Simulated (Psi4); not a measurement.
Run report: MoH$_{2}$O$_{4}$, property calculation

System: MoH$_{2}$O$_{4}$, SMILES [O]=[Mo](=[O])([OH])[OH].
Method: PBE0/def2-TZVPP, RKS, dispersion D4, core potentials def2 (Psi4 1.11).

The geometry was optimised with PBE0/def2-TZVP.

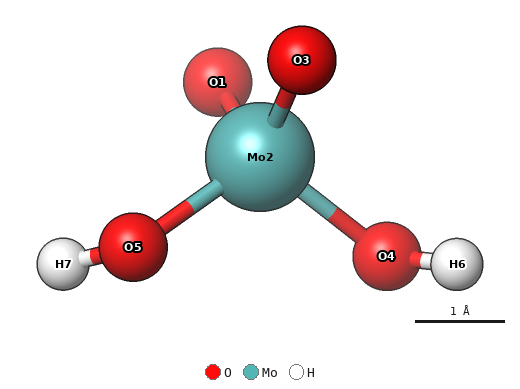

**Figure 1.** The structure as given in the input (ball-and-stick view, seen at a tilt; atoms are numbered from 1 in the order of the input). Sticks mark near contacts.

**Summary**

| quantity | value |
| --- | --- |
| outcome | converged |
| total energy | −370.296683 hartree |
| dispersion energy | −0.005064 hartree |
| basis functions | 208 |
| HOMO | −9.19 eV |
| LUMO | −2.15 eV |
| dipole moment | 2.54 D |
| hardware | 2 threads of Intel Xeon @ 2.50GHz (Skylake/Cascade Lake), 32 GiB of memory available, shared host |
| wall time | 21 s (CPU time 66 s) |
| peak memory | 2.1 GiB |

**The input (job.py)**
```python
import psi4

psi4.set_memory('5500 MB')
psi4.set_num_threads(2)
psi4.set_output_file('psi4.out', False)

geom = psi4.geometry("""
O
Mo 1 1.675616
O 2 1.675784 1 109.26308
O 2 1.869848 1 108.79325 3 -120.15669
O 2 1.869396 1 109.95592 3 119.26097
H 4 0.960892 2 123.04136 1 135.68014
H 5 0.960773 2 123.19546 1 15.62204
symmetry c1
""")

psi4.set_options(dict(basis='def2-TZVPP', reference='rks', scf_type='df', dft_radial_points=99, dft_spherical_points=590))

E, wfn = psi4.energy('pbe0-d4', return_wfn=True)
psi4.oeprop(wfn, 'DIPOLE', 'MULLIKEN_CHARGES', 'LOWDIN_CHARGES', 'WIBERG_LOWDIN_INDICES', title='PBE0-D4')
print(f'total energy {E:.8f} hartree = {E * 27.211386:.5f} eV')
```

Launch command:
```bash
python job.py
```

**The program's output**
```
Psi4 1.11 release

   => Loading Basis Set <=

    Name: DEF2-TZVPP
    Role: ORBITAL
    Keyword: BASIS

    !!!  WARNING: ECP capability is in beta. Please check occupations closely.  !!!

   => PBE0-D4(BJ,EEQ)ATM: Empirical Dispersion <=

        a1 =       0.400856
        a2 =       5.029288
       alp =      16.000000
        s6 =       1.000000
        s8 =       1.200655
        s9 =       1.000000
        ga =       3.000000
        gc =       2.000000
        wf =       6.000000

         ---------------------------------------------------------
                                   SCF
                              RKS Reference
                        2 Threads,   5245 MiB Core
         ---------------------------------------------------------

  ==> Geometry <==

    Molecular point group: c1
    Full point group: C1

    Geometry (in Angstrom), charge = 0, multiplicity = 1:

       Center              X                  Y                   Z               Mass
    ------------   -----------------  -----------------  -----------------  -----------------
         O           -0.000275938057    -0.028374972065    -1.695744300831    15.994914619570
         MO          -0.000275938057    -0.028374972065    -0.020128300831    97.905404820000
         O           -0.000275938057    -1.610338078293     0.532723166733    15.994914619570
         O           -1.530854300236     0.860894709149     0.582251026841    15.994914619570
         O            1.532665135085     0.830498870994     0.617891128966    15.994914619570
         H           -2.081902927332     0.530195520950     1.296601706246     1.007825032230
         H            2.088728407461     1.390219718663     0.069629359984     1.007825032230

  Running in c1 symmetry.

  Rotational constants: A =      0.12936  B =      0.11650  C =      0.10975 [cm^-1]
  Rotational constants: A =   3878.15128  B =   3492.55000  C =   3290.09296 [MHz]
  Nuclear repulsion =  226.510583010446993

  Charge       = 0
  Multiplicity = 1
  Electrons    = 48
  Nalpha       = 24
  Nbeta        = 24

  ==> Algorithm <==

  SCF Algorithm Type is DF.
  DIIS enabled.
  MOM disabled.
  Fractional occupation disabled.
  Guess Type is SAD.
  Energy threshold   = 1.00e-06
  Density threshold  = 1.00e-06
  Integral threshold = 1.00e-12

  ==> Primary Basis <==

  Basis Set: DEF2-TZVPP
    Blend: DEF2-TZVPP
    Number of shells: 72
    Number of basis functions: 208
    Number of Cartesian functions: 245
    Spherical Harmonics?: true
    Max angular momentum: 4

  Core potential: DEF2-TZVPP
    Number of shells: 4
    Number of ECP primitives: 14
    Number of ECP core electrons: 28
    Max angular momentum: 3

  ==> DFT Potential <==

   => LibXC <=

    Version 7.1.2

   => Composite Functional: PBE0-D4BJEEQATM <=

    PBE0-d4bjeeqatm Hyb-GGA Exchange-Correlation Functional

    Deriv               =              1
    GGA                 =           TRUE
    Meta                =          FALSE

    Exchange Hybrid     =           TRUE
    MP2 Hybrid          =          FALSE

   => Exchange Functionals <=

    0.7500   Perdew, Burke & Ernzerhof

   => Exact (HF) Exchange <=

    0.2500               HF

   => Correlation Functionals <=

    1.0000   Perdew, Burke & Ernzerhof

   => LibXC Density Thresholds  <==

    XC_HYB_GGA_XC_PBEH:  1.00E-15

   => Molecular Quadrature <=

    Radial Scheme          =       TREUTLER
    Pruning Scheme         =           NONE
    Nuclear Scheme         =       TREUTLER

    Blocking Scheme        =         OCTREE
    BS radius alpha        =              1
    Pruning alpha          =              1
    Radial Points          =             99
    Spherical Points       =            590
    Total Points           =         392915
    Total Blocks           =           2876
    Max Points             =            256
    Max Functions          =            201
    Weights Tolerance      =       1.00E-15

   => Loading Basis Set <=

    Name: (DEF2-TZVPP AUX)
    Role: JKFIT
    Keyword: DF_BASIS_SCF

  ==> Integral Setup <==

  DFHelper Memory: AOs need 0.200 GiB; user supplied 2.276 GiB.
  SCF_SUBTYPE=INCORE selected. In-core MEM_DF algorithm will be used.
  Using in-core AOs.

  ==> MemDFJK: Density-Fitted J/K Matrices <==

    J tasked:                   Yes
    K tasked:                   Yes
    wK tasked:                   No
    Memory [MiB]:              2330
    Algorithm:                 Core
    Schwarz Cutoff:           1E-12
    Mask sparsity (%):       4.7152
    Fitting Condition:        1E-10

   => Auxiliary Basis Set <=

  Basis Set: (DEF2-TZVPP AUX)
    Blend: DEF2-UNIVERSAL-JKFIT
    Number of shells: 161
    Number of basis functions: 599
    Number of Cartesian functions: 796
    Spherical Harmonics?: true
    Max angular momentum: 6

  Cached 100.0% of DFT collocation blocks in 1.566 [GiB].

  Minimum eigenvalue in the overlap matrix is 1.6994073475E-03.
  Reciprocal condition number of the overlap matrix is 2.9945040668E-04.
    Using symmetric orthogonalization.

  ==> Pre-Iterations <==

  SCF Guess: Superposition of Atomic Densities via on-the-fly atomic UHF (no occupation information).

   -------------------------
    Irrep   Nso     Nmo
   -------------------------
     A        208     208
   -------------------------
    Total     208     208
   -------------------------

  ==> Iterations <==

                           Total Energy        Delta E     RMS |[F,P]|

   @DF-RKS iter SAD:  -368.99190911520509   -3.68992e+02   0.00000e+00
   @DF-RKS iter   1:  -369.07729861414083   -8.53895e-02   8.76623e-03 DIIS/ADIIS
   @DF-RKS iter   2:  -358.99104554619919    1.00863e+01   2.48883e-02 DIIS/ADIIS
   @DF-RKS iter   3:  -369.87574327938535   -1.08847e+01   5.09915e-03 DIIS/ADIIS
   @DF-RKS iter   4:  -370.02414734421080   -1.48404e-01   4.16944e-03 DIIS/ADIIS
   @DF-RKS iter   5:  -370.29369187117857   -2.69545e-01   4.05338e-04 DIIS/ADIIS
   @DF-RKS iter   6:  -370.29549483840367   -1.80297e-03   2.63621e-04 DIIS/ADIIS
   @DF-RKS iter   7:  -370.29592216992899   -4.27332e-04   2.14489e-04 DIIS/ADIIS
   @DF-RKS iter   8:  -370.29667584555574   -7.53676e-04   1.94913e-05 DIIS
   @DF-RKS iter   9:  -370.29668270452527   -6.85897e-06   4.51512e-06 DIIS
   @DF-RKS iter  10:  -370.29668291477839   -2.10253e-07   2.96746e-06 DIIS
   @DF-RKS iter  11:  -370.29668305707156   -1.42293e-07   6.25707e-07 DIIS
  Energy and wave function converged.

  ==> Post-Iterations <==

   Electrons on quadrature grid:
      Ntotal   =   48.0000018286 ; deviation = 1.829e-06

    Orbital Energies [Eh]
    ---------------------

    Doubly Occupied:

       1A    -19.249531     2A    -19.249527     3A    -19.239321
       4A    -19.239221     5A     -2.728590     6A     -1.735858
       7A     -1.727250     8A     -1.717857     9A     -1.045309
      10A     -1.039429    11A     -0.959357    12A     -0.949181
      13A     -0.563287    14A     -0.559658    15A     -0.461066
      16A     -0.459103    17A     -0.450087    18A     -0.430984
      19A     -0.410368    20A     -0.377543    21A     -0.376262
      22A     -0.361698    23A     -0.356555    24A     -0.337658

    Virtual:

      25A     -0.079133    26A     -0.075046    27A     -0.034188
      28A     -0.018440    29A      0.012404    30A      0.013836
      31A      0.020337    32A      0.050050    33A      0.052922
      34A      0.105927    35A      0.118123    36A      0.186760
      37A      0.252144    38A      0.267789    39A      0.278906
      40A      0.304736    41A      0.312498    42A      0.318773
      43A      0.348207    44A      0.356544    45A      0.410656
      46A      0.434957    47A      0.467370    48A      0.484361
      49A      0.492902    50A      0.498163    51A      0.526990
      52A      0.556715    53A      0.566733    54A      0.582979
      55A      0.591310    56A      0.598322    57A      0.631808
      58A      0.638949    59A      0.733525    60A      0.737627
      61A      0.810734    62A      0.838050    63A      0.840444
      64A      0.854704    65A      0.857819    66A      0.896534
      67A      0.900943    68A      0.920778    69A      0.931833
      70A      0.963922    71A      0.970618    72A      1.032861
      73A      1.074705    74A      1.142209    75A      1.185554
      76A      1.186786    77A      1.230539    78A      1.251311
      79A      1.281627    80A      1.350554    81A      1.391128
      82A      1.465934    83A      1.494064    84A      1.537352
      85A      1.538208    86A      1.594561    87A      1.604647
      88A      1.670849    89A      1.716944    90A      1.771865
      91A      1.794943    92A      1.814201    93A      1.876930
      94A      1.903588    95A      1.924919    96A      1.947935
      97A      2.010936    98A      2.038027    99A      2.048500
     100A      2.089033   101A      2.185966   102A      2.205919
     103A      2.228086   104A      2.270296   105A      2.316030
     106A      2.395097   107A      2.444588   108A      2.458075
     109A      2.493196   110A      2.505657   111A      2.524409
     112A      2.554842   113A      2.584915   114A      2.589350
     115A      2.599823   116A      2.600306   117A      2.695735
     118A      2.714652   119A      2.775870   120A      2.805539
     121A      2.843695   122A      2.896759   123A      2.897030
     124A      2.971178   125A      2.980550   126A      3.018116
     127A      3.061857   128A      3.099850   129A      3.135309
     130A      3.196248   131A      3.201282   132A      3.214370
     133A      3.313110   134A      3.325265   135A      3.332650
     136A      3.345707   137A      3.412958   138A      3.427232
     139A      3.522248   140A      3.655246   141A      3.657225
     142A      3.810284   143A      3.853768   144A      4.007891
     145A      4.018130   146A      4.051116   147A      4.211063
     148A      4.240938   149A      4.275454   150A      4.397192
     151A      4.476527   152A      4.767801   153A      4.862868
     154A      4.901960   155A      5.116784   156A      5.120409
     157A      5.128145   158A      5.132108   159A      5.175750
     160A      5.180253   161A      5.203102   162A      5.231420
     163A      5.236021   164A      5.270007   165A      5.274923
     166A      5.308194   167A      5.411049   168A      5.438385
     169A      5.460313   170A      5.540966   171A      5.570331
     172A      5.594353   173A      5.638570   174A      5.765704
     175A      5.925955   176A      6.041335   177A      6.272203
     178A      6.281136   179A      6.338423   180A      6.347472
     181A      6.381965   182A      6.404773   183A      6.513366
     184A      6.517567   185A      6.536573   186A      6.582764
     187A      6.605619   188A      6.621013   189A      6.642529
     190A      6.670321   191A      6.772947   192A      6.784140
     193A      6.787420   194A      6.814549   195A      6.834097
     196A      7.028429   197A      7.110007   198A      7.229018
     199A      7.239756   200A      7.260516   201A      7.359373
     202A      7.385234   203A     25.038906   204A     43.586460
     205A     43.889056   206A     43.969216   207A     43.990311
     208A     85.773791

    Final Occupation by Irrep:
              A
    DOCC [    24 ]
    NA   [    24 ]
    NB   [    24 ]

  @DF-RKS Final Energy:  -370.29668305707156

   => Energetics <=

    Nuclear Repulsion Energy =            226.5105830104469931
    One-Electron Energy =                -982.5160237750912984
    Two-Electron Energy =                 418.1306838666515659
    DFT Exchange-Correlation Energy =     -32.4168625139539728
    Empirical Dispersion Energy =          -0.0050636451248922
    VV10 Nonlocal Energy =                  0.0000000000000000
    Total Energy =                       -370.2966830570715615

Computation Completed

Properties will be evaluated at   0.000000,   0.000000,   0.000000 [a0]

Properties computed using the SCF density matrix

 Multipole Moments:

 ------------------------------------------------------------------------------------
     Multipole            Electronic (a.u.)      Nuclear  (a.u.)        Total (a.u.)
 ------------------------------------------------------------------------------------

 L = 1.  Multiply by 2.5417464519 to convert [e a0] to [Debye]
 Dipole X            :         -0.0214822            0.0246307            0.0031485
 Dipole Y            :         -2.8589966            3.6747801            0.8157835
 Dipole Z            :         -2.0302734            2.6104734            0.5802000
 Magnitude           :                                                    1.0010717

 ------------------------------------------------------------------------------------

	total time  =         19 seconds =       0.32 minutes

Properties will be evaluated at   0.000000,   0.000000,   0.000000 [a0]

Properties computed using the PBE0-D4 density matrix

 Multipole Moments:

 ------------------------------------------------------------------------------------
     Multipole            Electronic (a.u.)      Nuclear  (a.u.)        Total (a.u.)
 ------------------------------------------------------------------------------------

 L = 1.  Multiply by 2.5417464519 to convert [e a0] to [Debye]
 Dipole X            :         -0.0214822            0.0246307            0.0031485
 Dipole Y            :         -2.8589966            3.6747801            0.8157835
 Dipole Z            :         -2.0302734            2.6104734            0.5802000
 Magnitude           :                                                    1.0010717

 ------------------------------------------------------------------------------------
  Mulliken Charges: (a.u.)
   Center  Symbol    Alpha    Beta     Spin     Total
       1     O     4.25198  4.25198  0.00000 -0.50397
       2    MO     6.21099  6.21099  0.00000  1.57802
       3     O     4.25207  4.25207  0.00000 -0.50414
       4     O     4.26028  4.26028  0.00000 -0.52055
       5     O     4.26035  4.26035  0.00000 -0.52071
       6     H     0.38221  0.38221  0.00000  0.23558
       7     H     0.38212  0.38212  0.00000  0.23577

   Total alpha = 24.00000, Total beta = 24.00000, Total charge = -0.00000

  Lowdin Charges: (a.u.)
   Center  Symbol    Alpha    Beta     Spin     Total
       1     O     4.04970  4.04970  0.00000 -0.09940
       2    MO     6.87513  6.87513  0.00000  0.24974
       3     O     4.04984  4.04984  0.00000 -0.09967
       4     O     3.94386  3.94386  0.00000  0.11228
       5     O     3.94365  3.94365  0.00000  0.11270
       6     H     0.56891  0.56891  0.00000 -0.13782
       7     H     0.56891  0.56891  0.00000 -0.13783

  Total alpha = 24.00000, Total beta = 24.00000, Total charge = -0.00000

  Wiberg Bond Indices using Orthogonal Lowdin Orbitals:

  Irrep: 1 Size: 7 x 7

                 1                   2                   3                   4                   5

    1     0.00000000000000     2.79940502205638     0.17494609608197     0.09247985656645     0.07526685978690
    2     2.79940502205638     0.00000000000000     2.79885212805134     1.47940579498480     1.48008666937431
    3     0.17494609608197     2.79885212805134     0.00000000000000     0.07514700122139     0.09271702591216
    4     0.09247985656645     1.47940579498480     0.07514700122139     0.00000000000000     0.04823182259765
    5     0.07526685978690     1.48008666937431     0.09271702591216     0.04823182259765     0.00000000000000
    6     0.01032547477755     0.15957719163429     0.01236622078465     1.45503618910913     0.00491771430218
    7     0.01237998543994     0.15950273242085     0.01034176702971     0.00491883534453     1.45501028648886

                 6                   7

    1     0.01032547477755     0.01237998543994
    2     0.15957719163429     0.15950273242085
    3     0.01236622078465     0.01034176702971
    4     1.45503618910913     0.00491883534453
    5     0.00491771430218     1.45501028648886
    6     0.00000000000000     0.00054271439231
    7     0.00054271439231     0.00000000000000

  Atomic Valences:

 #  #
 Irrep: 1
      1:    3.164803294709195
      2:    8.876829538521980
      3:    3.164370239081227
      4:    3.155219499823961
      5:    3.156230378462056
      6:    1.642765505000111
      7:    1.642696321116189
```

**Standard output**
```
total energy -370.29668306 hartree = -10076.28598 eV
```

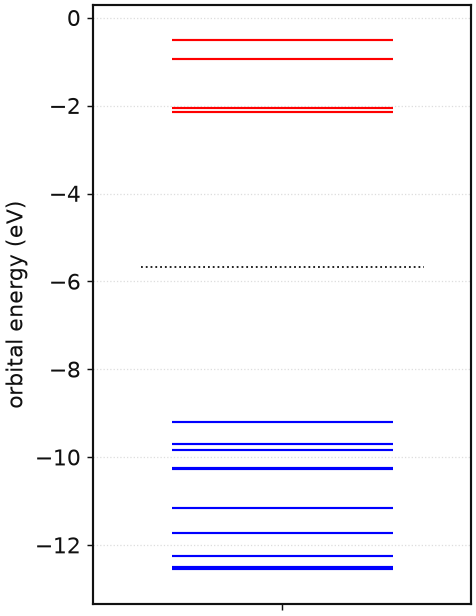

**Figure 2.** Orbital energies near the frontier; the dotted line parts filled from empty levels, and levels within 0.02 eV of each other stand side by side. Highest filled −9.19 eV, lowest empty −2.15 eV, 7.04 eV apart.

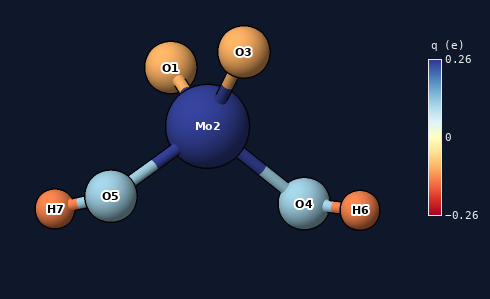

**Figure 3.** Löwdin charges, as the colour of each atom (ball-and-stick view, seen at a tilt; atoms are numbered from 1 in the order of the input). By element: O −0.10 to +0.11, Mo +0.25 and H −0.14 e.
